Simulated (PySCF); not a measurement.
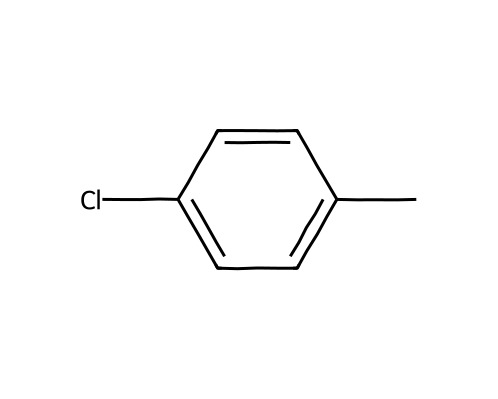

Structural formula above. The geometry was computed by an optimisation with PBE0-D3(BJ)/def2-SVP. No frequency run is at hand to confirm it as a minimum.

What does the molecule look like in three dimensions?

Formula C7H7Cl. SMILES: `Cc1ccc(Cl)cc1`. Independent rings (smallest set): 1 of 6 members, 1 of them aromatic. Among its groups: C–Cl bond. The point group is Cs. Coordination: 1 C tetrahedral; 6 C trigonal planar.

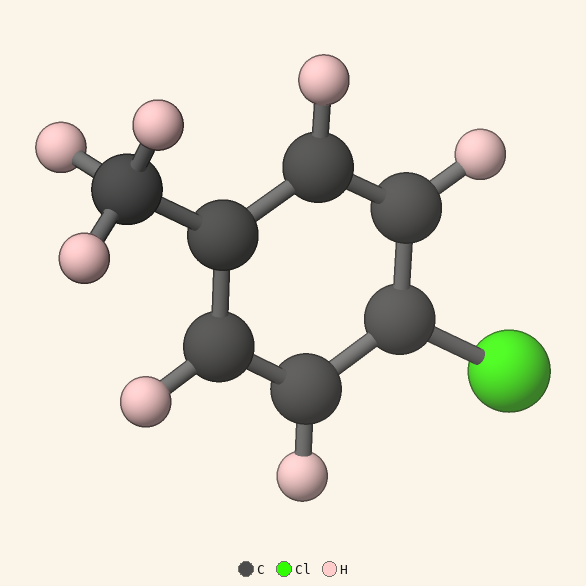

The PBE0-D3(BJ)/def2-SVP geometry optimisation behind this (15 atoms in its input) took 1.8 min (wall time) on one thread (processor not recorded).
